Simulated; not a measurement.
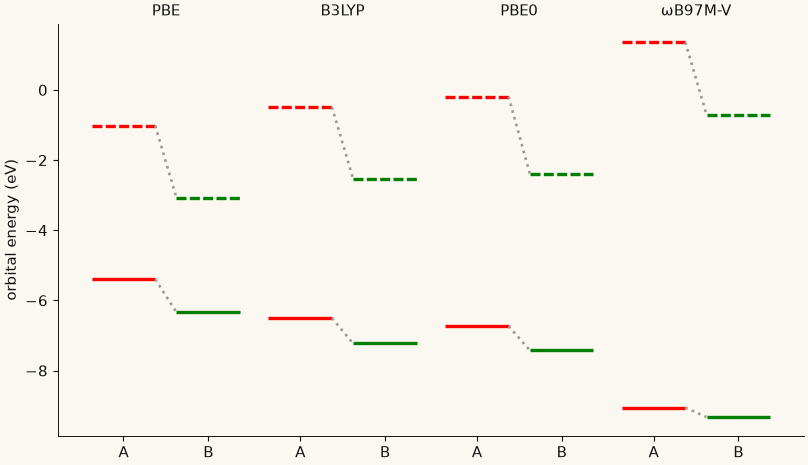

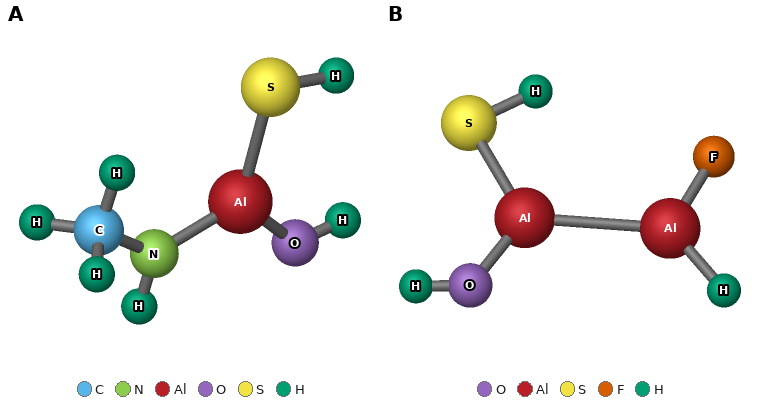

One change: A, CH₆AlNOS (SMILES C[NH][Al]([OH])[SH]), becomes B, Al₂H₃SOF (SMILES [OH][Al]([SH])[AlH][F]). CH₄N (bound through N) on Al is replaced by AlHF (bound through Al). HOMO (solid) and LUMO (dashed) computed in def2-TZVPP at PBE0-D4/def2-TZVP geometries, both minima by their frequencies, gas phase. Empty levels above zero depend strongly on the basis.

Question: What does the change do to HOMO and LUMO?

Answer: PBE: the HOMO falls by 0.94 eV, the LUMO falls by 2.06 eV, and the separation goes from 4.38 to 3.26 eV. B3LYP: the HOMO falls by 0.73 eV, the LUMO falls by 2.04 eV, and the separation goes from 6.01 to 4.69 eV. PBE0: the HOMO falls by 0.69 eV, the LUMO falls by 2.20 eV, and the separation goes from 6.54 to 5.03 eV. ωB97M-V: the HOMO falls by 0.27 eV, the LUMO falls by 2.06 eV, and the separation goes from 10.41 to 8.63 eV.

Question: Do the functionals agree on the effect?

Answer: They agree on the direction for both levels; the HOMO shift lies between −0.94 and −0.27 eV and the LUMO shift between −2.20 and −2.04 eV, while the separations themselves differ by up to 6.0 eV between functionals.

Note: one conformer of each flexible molecule.
